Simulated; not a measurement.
A series of calculations on C3H4O2

**1. Relaxation**

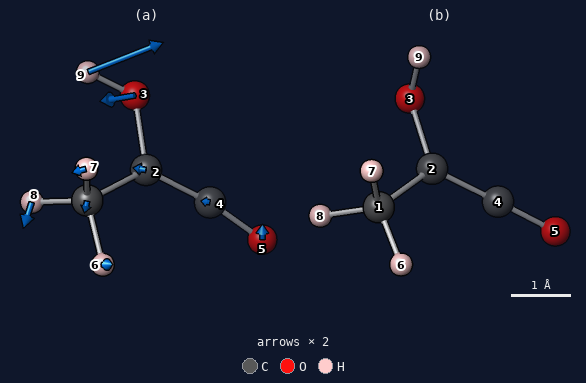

The structure of C$_{3}$H$_{4}$O$_{2}$ before (left) and after (right) a relaxation, at one scale. The blue arrows give the displacements, magnified 2 times.

A ball-and-stick model, seen at a tilt.

The run was meant to prepare an end point of a later path (torsion) calculation, from a guessed geometry; whether the relaxed structure still is that end point isn't judged here.

All numbers below come from RKS B3LYP/def2-SVP. Set-up: no spin polarisation; force threshold 0.015 eV/Å; at most 40 steps.

Question: What changed between the two?

Answer: After 14 accepted moves (16 points after the start) the energy has fallen by 10.4 kcal/mol. Largest force component: 3.2 eV/Å at the start, 0.009 eV/Å at the end. The line search rejected the trial steps at points 6, 14 of the run, counted from 0. The atom that moves furthest after the best rigid fit is H9 (0.71 Å). By element the largest moves are H 0.71 Å, O 0.38 Å, C 0.13 Å. Some distances before and after: C1–H7 1.050 → 1.106 Å, C1–H6 1.154 → 1.101 Å, C2–O3 1.353 → 1.391 Å, C1–H8 1.067 → 1.104 Å. Bond angles that change, for instance: C1–C2–C4 130.2° → 122.6°, C2–C4–O5 171.9° → 179.0°, H7–C1–H8 112.9° → 107.6°. Among other motions, groups turn about C2–O3 by about 75°.

**2. Relaxation**

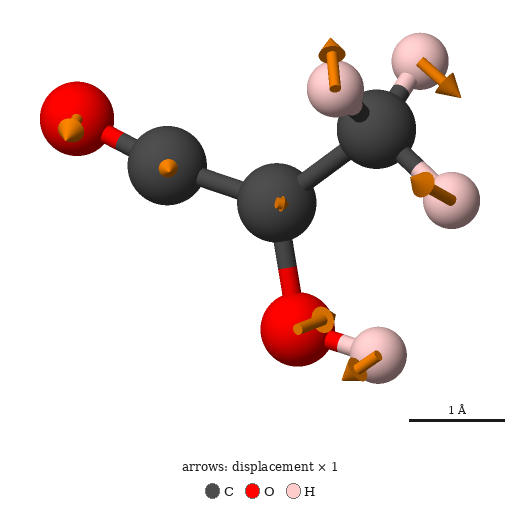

A relaxation of C3H4O2. The starting structure is drawn; orange arrows show the displacements, at their true length. The two geometries are superimposed by the best rigid fit.

The picture is a ball-and-stick view, seen at a tilt.

The run was meant to prepare an end point of a later path (torsion) calculation, from a guessed geometry; whether the relaxed structure still is that end point isn't judged here.

All numbers below come from an electronic-structure code, RKS B3LYP/def2-SVP.

Input
```yaml
crystal:
  periodic: [false, false, false]
  atoms:
    - { symbol: C, position_ang: [-0.5677, -0.8007, -0.2883] }
    - { symbol: C, position_ang: [0.2725, 0.355, 0.1284] }
    - { symbol: O, position_ang: [0.03594, 1.51448, -0.52829] }
    - { symbol: C, position_ang: [1.16617, 0.4532, 1.09075] }
    - { symbol: O, position_ang: [1.99113, 0.38058, 1.91625] }
    - { symbol: H, position_ang: [-1.305, -0.4242, -1.092] }
    - { symbol: H, position_ang: [0.0041, -1.5903, -0.6779] }
    - { symbol: H, position_ang: [-1.1735, -1.0957, 0.5392] }
    - { symbol: H, position_ang: [-0.64062, 1.42591, -1.22273] }
basis:
  gaussian: { orbitals: def2-SVP }
hamiltonian:
  xc: b3lyp
relax:
  f_tol: 0.015
  max_steps: 40
```

Launched with:
```bash
dft run input.yaml --threads 1 --pin off --max-ram 2048MiB --backend cpu --events-out ev --progress --plain --runs-dir out
```

**What happened in the run?**

The atom that moves furthest after the best rigid fit is H6 (0.77 Å). By element the largest moves are H 0.77 Å, O 0.71 Å, C 0.21 Å. Near-neighbour distances that change, for instance: C1–H7 1.050 → 1.104 Å, C1–H6 1.154 → 1.106 Å, C2–O3 1.353 → 1.390 Å, C1–H8 1.067 → 1.101 Å. Bond angles that change, for instance: C1–C2–C4 130.2° → 122.7°, C2–C4–O5 171.9° → 178.9°, C2–O3–H9 112.9° → 108.1°. Among other motions, groups turn about C2–O3 by about 75°, C1–C2 by about 60°. The energy falls by 58.2 kJ/mol in 13 geometry steps. The largest force component goes from 2.2 to 0.014 eV/Å.

**3. Path**

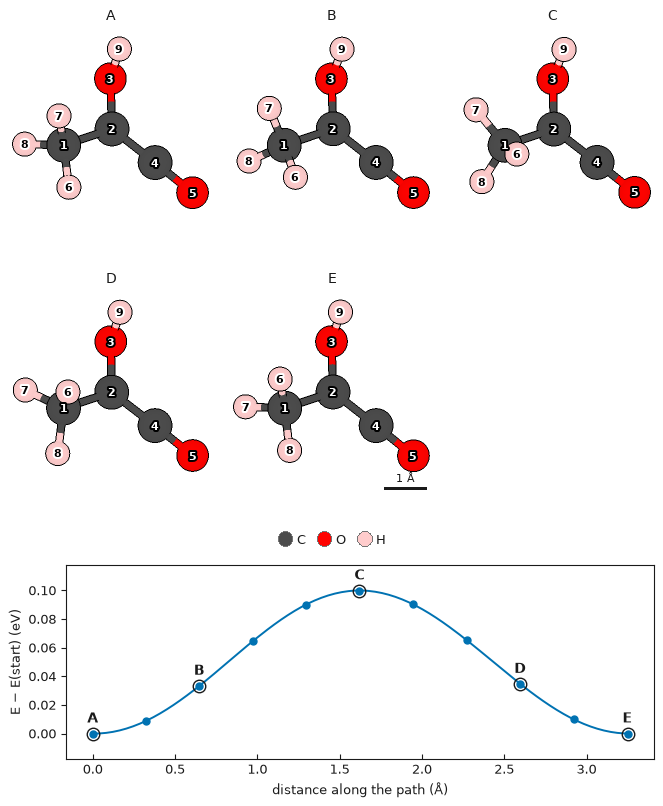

NEB run on C3H4O2. Images are numbered from 0 (start) to 10 (end). Frames A to E are images 0, 2, 5, 8, 10. A ball-and-stick model, seen at a tilt.

Level of theory: RKS B3LYP/def2-SVP. Run with 9 movable images; climbing image; force threshold 0.05 eV/Å; iteration limit 40; starting path by image-dependent pair potential.

Read off the barrier and say what moves.

Answer. The motion is a rotation about the C1–C2 bond by about 120°. No bond forms or breaks between the ends. Bond angles that change up to the highest image, for instance: C2–C1–H7 111.2° → 106.8°, C2–C1–H8 110.2° → 113.1°. The two ends have the same energy, and the highest point, image 5, lies 0.100 eV above the start. The band is converged. At the top, the vibrational analysis gives one imaginary mode (202i cm⁻¹), as a transition state must have.

The run took 2.4 min on 1 thread of Arm Neoverse V1, with other jobs on the host, peak memory 0.17 GiB.
